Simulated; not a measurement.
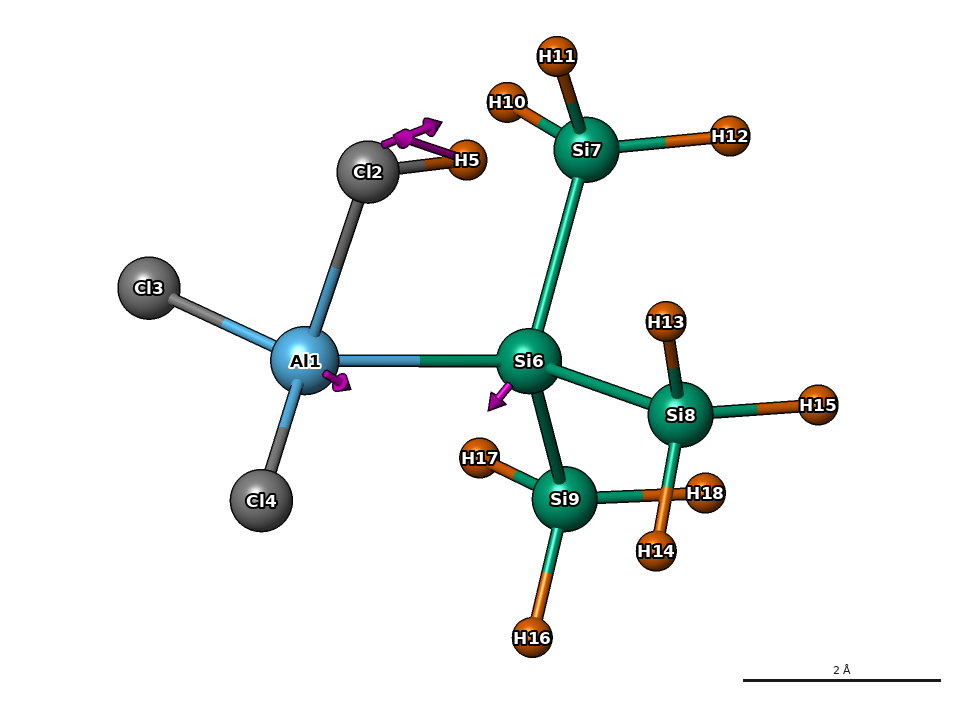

Arrows show the forces on the atoms, 0.7 Å of arrow for 1 eV/Å; forces under a tenth of the largest aren't drawn. Level of theory: PBE0-D4/def2-SVP.

> On which atom is the force largest, and how large is it?

On H5: 1.40 eV/Å.

> Along which bond is the force strongest?

Cl2–H5, now 1.393 Å: the forces pull its atoms together, so a first step downhill shortens it.

Run time: the PBE0-D4/def2-SVP run behind this (18 atoms in its input) needed 2.5 min (wall time) on one NVIDIA H100 GPU, with 4 threads of AMD EPYC 7R13. The host and GPU were shared, so the time is rough. The program was a development build.
